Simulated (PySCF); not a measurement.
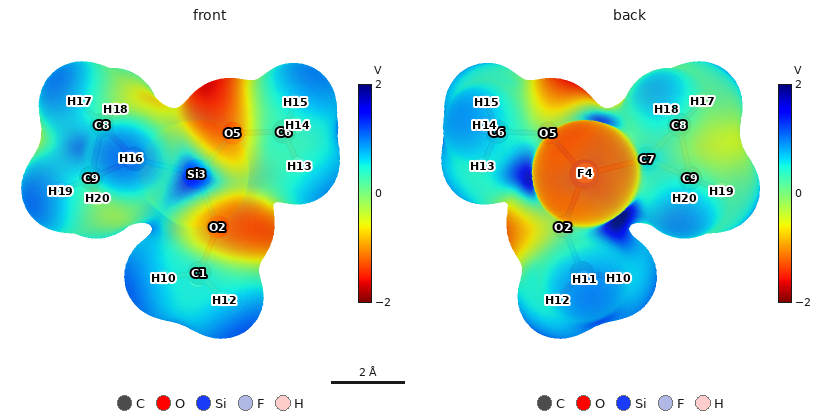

Figure 1: C5H11FO2Si (SMILES CO[Si](F)(OC)C1CC1). The electrostatic potential painted on the density surface at 0.004 e/bohr³, seen from the front and from behind; red is negative and blue positive.

Geometry: GFN2-xTB.

Level of theory: PBE0/pcSseg-1, SCF density, gas phase, non-relativistic (PySCF 2.14.0).

```xyz
20

C     2.4432   -1.0131   -0.1088
O     1.6711    0.1018    0.2593
Si    0.1335    0.4547   -0.1100
F     0.0690    0.5425   -1.7316
O    -0.2348    1.8726    0.5446
C     0.5107    3.0642    0.5802
C    -1.1540   -0.7758    0.4600
C    -2.4499   -0.9557   -0.2833
C    -1.4068   -2.0177   -0.3542
H     1.9976   -1.9332    0.2737
H     2.5242   -1.0826   -1.1947
H     3.4350   -0.8809    0.3231
H     1.5287    2.8682    0.9179
H     0.5442    3.5180   -0.4116
H     0.0129    3.7396    1.2756
H    -1.2242   -0.9120    1.5322
H    -3.3404   -1.1464    0.2966
H    -2.6203   -0.3504   -1.1593
H    -1.5752   -2.9473    0.1702
H    -0.8695   -2.1357   -1.2831
```

Where is the surface potential most negative and most positive?

Answer. The most negative region (about −1.6 V) lies over O5, the most positive (about +1.8 V) over Si3. O5 is a likely acceptor of a hydrogen bond.

What dipole moment does the calculation give?

Answer. Its dipole moment is 1.48 D.

Time and hardware: the PBE0/pcSseg-1 NMR shielding run behind this (20 atoms in its input) needed 59 s (wall time) on one thread of Arm Neoverse V1, with a peak memory of 1 GiB. The host was shared with other jobs.
